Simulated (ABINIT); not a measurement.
# AlGaP2 (zincblende [001] superlattice) (P-4m2): G0W0 with ABINIT, start to end, part 2 of 2

How does a plane-wave GW calculation on AlGaP2 (zincblende [001] superlattice) (P-4m2) run from the first input to the gap?

ABINIT 10.8.3; LDA and many-body steps on it, plane waves. Known limits of the many-body steps: not at the basis limit; no spin-orbit coupling; coarse k mesh.

So far. Step 2 (Ground state): The gap is indirect, with the least direct gap 0.017 eV higher. Step 3 (Empty states on the mesh, 4×4×1 mesh, 249 bands): On this mesh the gap is 1.370 eV.

The structure was built from a prototype and need not be the compound's stable phase.

## 4. Screening, 4×4×1 mesh, 227 bands, screening to 130.6 eV

The RPA dielectric matrix is built and inverted for each q.

This step: RPA screening on LDA, plane waves, norm-conserving pseudopotentials.

File run.abi:

```
acell 3*1.0 Angstrom
rprim 
  3.830688026616 0.000000000000 0.000000000000
  0.000000000000 3.830688026616 0.000000000000
  0.000000000000 0.000000000000 10.811721954757
ntypat 3
znucl 31 15 13
natom 8
typat 1 2 1 2 3 2 3 2
xred 
  -0.000000000000 0.000000000000 0.063441387724
  0.500000000000 0.000000000000 0.187500000000
  0.500000000000 0.500000000000 0.311558612276
  -0.000000000000 0.500000000000 0.436103697688
  -0.000000000000 0.000000000000 0.561612115220
  0.500000000000 0.000000000000 0.687500000000
  0.500000000000 0.500000000000 0.813387884780
  -0.000000000000 0.500000000000 0.938896302312
pp_dirpath "pseudos"
pseudos "Ga.upf, P.upf, Al.upf"
ecut 45
ngkpt 4 4 1
nshiftk 1
shiftk 0 0 0
kptopt 1
chksymbreak 0
istwfk *1
occopt 1
irdwfk 1
optdriver 3
nband 227
ecuteps 4.8
inclvkb 2
awtr 1
symchi 1
indata_prefix "in"
outdata_prefix "out"
tmpdata_prefix "tmp"
```

Command:

```bash
> OMP_NUM_THREADS=1 mpirun -n 8 abinit run.abi > log
```

Numbers of over 12 decimals in the logs are rounded to 6 here.

The log of the run:

```text
.Version 10.8.3 of ABINIT. v10.8.2 released Aug 2026.

 Symmetries : space group P-4 m 2 (#115); Bravais tP (primitive tetrag.)
[... echo of the input left out ...]
== DATASET  1 ==================================================================
-   mpi_nproc: 8, omp_nthreads: 1 (-1 if OMP is not activated)

--- !DatasetInfo
iteration_state: {dtset: 1, }
dimensions: {natom: 8, nkpt: 6, mband: 227, nsppol: 1, nspinor: 1, nspden: 1, mpw: 15521, }
cutoff_energies: {ecut:  45.0, pawecutdg:  -1.0, }
electrons: {nelect:   6.80000000E+01, charge:   0.00000000E+00, occopt:   1.00000000E+00, tsmear:   1.00000000E-02, }

 SCREENING: Calculation of the susceptibility and dielectric matrices

 Based on a program developped by R.W. Godby, V. Olevano, G. Onida, and L. Reining.
 Incorporated in ABINIT by V. Olevano, G.-M. Rignanese, and M. Torrent.
.Using double precision arithmetic ; gwpc =  8

[... cell and pseudopotentials left out ...]
--------------------------------------------------------------------------------

 ==== K-mesh for the wavefunctions ====
 Number of points in the irreducible wedge :     6
[... list of points left out ...]
 Together with  8 symmetry operations and time-reversal symmetry
 yields    16 points in the full Brillouin Zone.

 ==== Q-mesh for the screening function ====
 Number of points in the irreducible wedge :     6
[... list of points left out ...]
 Together with  8 symmetry operations and time-reversal symmetry
 yields    16 points in the full Brillouin Zone.

 setmesh: FFT mesh size selected  =    40x   40x   96
          total number of points  =       153600

 vcoul_init : cutoff-mode = AUXILIARY_FUNCTION
 q-points for optical limit:   1
     1)      0.000010    0.000020    0.000030

- screening: taking advantage of time-reversal symmetry
- Maximum band index for partially occupied states nbvw = 34
- Remaining bands to be divided among processors   nbcw = 193
- Number of bands treated by each node ~24

 Number of electrons calculated from density =   68.0000; Expected =   68.0000
 average of density, n =  0.063513
 r_s =    1.5548
 omega_plasma =   24.3101 [eV]

 calculating chi0 at frequencies [eV] :
  1    0.000000E+00    0.000000E+00
  2    0.000000E+00    2.431014E+01

--------------------------------------------------------------------------------
  q-point number  1        q = ( 0.000000, 0.000000, 0.000000) [r.l.u.]
--------------------------------------------------------------------------------
[... chi0 elements left out ...]
 For q-point:  0.000010 0.000020 0.000030
  dielectric constant =  11.7780
  dielectric constant without local fields =  13.1564

  Average fulfillment of the sum rule on Im[epsilon] for q-point    1 :     48.98  [%]
[... wings left out ...]
  q-point number  2        q = ( 0.250000, 0.000000, 0.000000) [r.l.u.]
--------------------------------------------------------------------------------
[... chi0 elements left out ...]
  Average fulfillment of the sum rule on Im[epsilon] for q-point    2 :     50.20  [%]

 [... 4 further q-points ...]
```

Run time: 7.6 min. Hardware: 8 MPI ranks of Arm Neoverse N1, shared host; peak memory 9 GiB.

This step gave:

```
ε∞ with local fields, on this mesh, along the program's q direction : 11.78
the same without local fields                                       : 13.16
plasma frequency                                                    : 24.31 eV
plane waves in the screening matrix                                 : 529
```

Local fields lower ε∞ by 10 %. On a Γ-centred mesh this coarse the value itself is usually too large, while a short band sum pulls it down.

## 5. Self-energy, 4×4×1 mesh, 227 bands, screening to 130.6 eV

The self-energy is evaluated for the states that the input lists, and the levels follow from it, in one-shot runs by the linearised quasiparticle equation.

This step: G0W0 on LDA, plane waves, norm-conserving pseudopotentials.

Edit run.abi of step 4 so:

```diff
@@ -29,8 +29,17 @@
 irdwfk 1
-optdriver 3
+optdriver 4
 nband 227
+gwcalctyp 0
+ecutsigx 45
+symsigma 1
+nkptgw 2
+kptgw 
+  0.0000000000 0.0000000000 0.0000000000
+  0.5000000000 0.5000000000 0.0000000000
+bdgw 
+  33 36
+  33 36
 ecuteps 4.8
-inclvkb 2
-awtr 1
-symchi 1
+irdscr 1
+ppmodel 1
 indata_prefix "in"
```

The log of the run:

```text
.Version 10.8.3 of ABINIT. v10.8.2 released Aug 2026.

 Symmetries : space group P-4 m 2 (#115); Bravais tP (primitive tetrag.)
[... echo of the input left out ...]
== DATASET  1 ==================================================================
-   mpi_nproc: 8, omp_nthreads: 1 (-1 if OMP is not activated)

--- !DatasetInfo
iteration_state: {dtset: 1, }
dimensions: {natom: 8, nkpt: 6, mband: 227, nsppol: 1, nspinor: 1, nspden: 1, mpw: 15521, }
cutoff_energies: {ecut:  45.0, pawecutdg:  -1.0, }
electrons: {nelect:   6.80000000E+01, charge:   0.00000000E+00, occopt:   1.00000000E+00, tsmear:   1.00000000E-02, }

 SIGMA: Calculation of the GW corrections

 Based on a program developped by R.W. Godby, V. Olevano, G. Onida, and L. Reining.
 Incorporated in ABINIT by V. Olevano, G.-M. Rignanese, and M. Torrent.
.Using double precision arithmetic ; gwpc =  8

[... cell and pseudopotentials left out ...]
--------------------------------------------------------------------------------

 ==== K-mesh for the wavefunctions ====
 Number of points in the irreducible wedge :     6
[... list of points left out ...]
 Together with  8 symmetry operations and time-reversal symmetry
 yields    16 points in the full Brillouin Zone.

 ==== Q-mesh for screening function ====
 Number of points in the irreducible wedge :     6
[... list of points left out ...]
 Together with  8 symmetry operations and time-reversal symmetry
 yields    16 points in the full Brillouin Zone.

 vcoul_init : cutoff-mode = AUXILIARY_FUNCTION
 q-points for optical limit:   1
     1)      0.000010    0.000020    0.000030
 setmesh: FFT mesh size selected  =    48x   48x  128
          total number of points  =       294912

 Number of electrons calculated from density =   68.0000; Expected =   68.0000
 average of density, n =  0.063513
 r_s =    1.5548
 omega_plasma =   24.3101 [eV]

 === KS Band Gaps ===
  >>>> For spin  1
   Minimum direct gap =   1.3873 [eV], located at k-point      :   0.0000  0.0000  0.0000
   Fundamental gap    =   1.3699 [eV], Top of valence bands at :   0.0000  0.0000  0.0000
                                       Bottom of conduction at :   0.5000  0.5000  0.0000
 SIGMA fundamental parameters:
 PLASMON POLE MODEL  1
 number of plane-waves for SigmaX                15521
 number of plane-waves for SigmaC and W            529
 number of plane-waves for wavefunctions         15521
 number of bands                                   227
 number of independent spin polarizations            1
 number of spinorial components                      1
 number of k-points in IBZ                           6
 number of q-points in IBZ                           6
 number of symmetry operations                       8
 number of k-points in BZ                           16
 number of q-points in BZ                           16
 number of frequencies for dSigma/dE                 9
 frequency step for dSigma/dE [eV]                0.25
 number of omega for Sigma on real axis              0
 max omega for Sigma on real axis  [eV]           0.00
 zcut for avoiding poles [eV]                     0.10

 EPSILON^-1 parameters (SCR file):
 dimension of the eps^-1 matrix on file            529
 dimension of the eps^-1 matrix used               529
 number of plane-waves for wavefunctions         15521
 number of bands                                   227
 number of q-points in IBZ                           6
 number of frequencies                               2
 number of real frequencies                          1
 number of imag frequencies                          1

 matrix elements of self-energy operator (all in [eV])

 Perturbative Calculation

--- !SelfEnergy_ee
iteration_state: {dtset: 1, }
kpoint     : [   0.000,    0.000,    0.000, ]
spin       : 1
KS_gap     :    1.387
QP_gap     :    2.153
Delta_QP_KS:    0.766
data: !SigmaeeData |
     Band     E0 <VxcDFT>   SigX SigC(E0)      Z dSigC/dE  Sig(E)    E-E0       E
       33   4.829 -12.652 -14.729   1.464   0.774  -0.291 -13.127  -0.475   4.354
       34   4.829 -12.652 -14.729   1.464   0.774  -0.291 -13.127  -0.475   4.354
       35   6.216  -9.224  -5.205  -3.656   0.800  -0.251  -8.933   0.290   6.507
       36   6.706 -10.703  -6.440  -3.648   0.795  -0.258 -10.214   0.488   7.195

--- !SelfEnergy_ee
iteration_state: {dtset: 1, }
kpoint     : [   0.500,    0.500,    0.000, ]
spin       : 1
KS_gap     :    3.850
QP_gap     :    4.697
Delta_QP_KS:    0.848
data: !SigmaeeData |
     Band     E0 <VxcDFT>   SigX SigC(E0)      Z dSigC/dE  Sig(E)    E-E0       E
       33   2.349 -11.437 -14.336   2.173   0.765  -0.308 -11.992  -0.556   1.793
       34   2.349 -11.437 -14.336   2.173   0.765  -0.308 -11.992  -0.556   1.793
       35   6.199  -9.232  -5.271  -3.596   0.800  -0.250  -8.940   0.292   6.491
       36   6.246  -9.319  -5.351  -3.603   0.800  -0.250  -9.027   0.292   6.538

== END DATASET(S) ==============================================================
================================================================================

 -outvars: echo values of variables after computation  --------
           etotal      0.0000000000E+00
            nband         227
             nkpt           6
          spgroup         115
 [... the other variables as echoed above ...]

 Calculation completed.
```

Elapsed: 47 s, on 8 MPI ranks; peak memory 5.5 GiB.

This step gave:

```yaml
g0w0_gap_on_the_points_computed: 2.137 eV
starting_gap_on_the_mesh: 1.370 eV
k_of_the_valence_top: 0, 0, 0
k_of_the_conduction_bottom: 0.5, 0.5, 0
z_at_the_valence_top: 0.774
z_at_the_conduction_bottom: 0.8
least_direct_g0w0_gap_on_the_computed_points: 2.153 eV
```

The gap on the mesh goes from 1.37 eV to 2.14 eV, a correction of +0.77 eV.

Limits: finite bands, cutoff and mesh; no spin-orbit coupling; coarse k mesh. v1 is the top filled band, c1 the lowest empty one. The levels before and after the correction (eV, zero at the valence-band top of each column):

|  | conduction bottom | valence top |
| --- | --- | --- |
| Kohn-Sham | 1.37 | 0.00 |
| G0W0 | 2.14 | 0.00 |

|  | level | energy (eV) |
| --- | --- | --- |
| Kohn-Sham | Γ v2-v1 | 0.000 |
| Kohn-Sham | Γ c1 | 1.387 |
| Kohn-Sham | Γ c2 | 1.877 |
| Kohn-Sham | (0.5 0.5 0) v2-v1 | -2.480 |
| Kohn-Sham | (0.5 0.5 0) c1 | 1.370 |
| Kohn-Sham | (0.5 0.5 0) c2 | 1.417 |
| G0W0 | Γ v2-v1 | 0.000 |
| G0W0 | Γ c1 | 2.153 |
| G0W0 | Γ c2 | 2.841 |
| G0W0 | (0.5 0.5 0) v2-v1 | -2.561 |
| G0W0 | (0.5 0.5 0) c1 | 2.137 |
| G0W0 | (0.5 0.5 0) c2 | 2.184 |

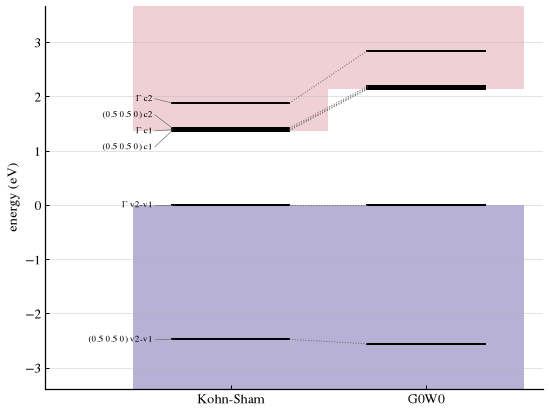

Levels before and after the correction. Shaded: valence and conduction bands.

## 6. Where the time went

Times are wall times on the hardware named with each run, good to a factor of about two.

```csv
step,time,share,memory (GiB)
ground state,2.3 min,13 %,1.1
empty states on the mesh,6.6 min,38 %,0.99
screening,7.6 min,44 %,9
self-energy,47 s,5 %,5.5
```

## 7. Results

- LDA gap: 1.37 eV, indirect (only 17 meV under the direct gap)
- G0W0 gap on the mesh: 2.14 eV
- GW settings: 4×4×1 mesh, 227 bands, screening to 130.6 eV, Godby-Needs plasmon pole
- known limits: not at the basis limit; no spin-orbit coupling; coarse k mesh

In words: G0W0 moves the gap on the mesh from 1.37 eV to 2.14 eV (+0.77 eV), with Z of 0.77 and 0.80 at the edges. Local fields lower the RPA ε∞ on this mesh from 13.16 to 11.78; a Γ-centred mesh this coarse tends to raise both, most where the direct gap is narrow, while a short band sum lowers them. Only 2 of the mesh's irreducible points were corrected, so a valley elsewhere could overtake. Bands and cutoff are finite, so the gap is not at the basis limit. The miss can reach some tenths of an eV and take either sign; the mesh is an error of its own. In the G0W0 run levels were corrected at 2 k points alone, so a gap called «on the mesh» is the least over those, and an edge elsewhere would be missed. The 4×4×1 mesh is coarse for this cell, which bears on the long-range parts of exchange and screening. The many-body steps are scalar-relativistic: spin-orbit coupling is not in them.

[Paths, hosts, dates, memory and timing lines, banners, echoed tables and standing remarks are left out of the program output.]

[Logs are printed without paths, hosts, clocks, repeated set-up lines and the standing remarks that a program may print on its own settings, such as how far it seeks lower states.]

[Runs of the session that timed out or met a known fault of the program may be left out.]

[Hosts, paths, dates, database ids (printed as entryN), source tags and the programs' standing remarks are cut or masked in the printed files.]

[G0W0 gaps are taken among the corrected bands and points alone; a level outside them can change the order at an edge.]

[Where the unnamed code stands beside ABINIT at settings called matched, ABINIT's density can come from a denser mesh and the files from another edition; pairs whose starting gaps differed by over 0.03 eV were left out, so agreement reads better than it is.]
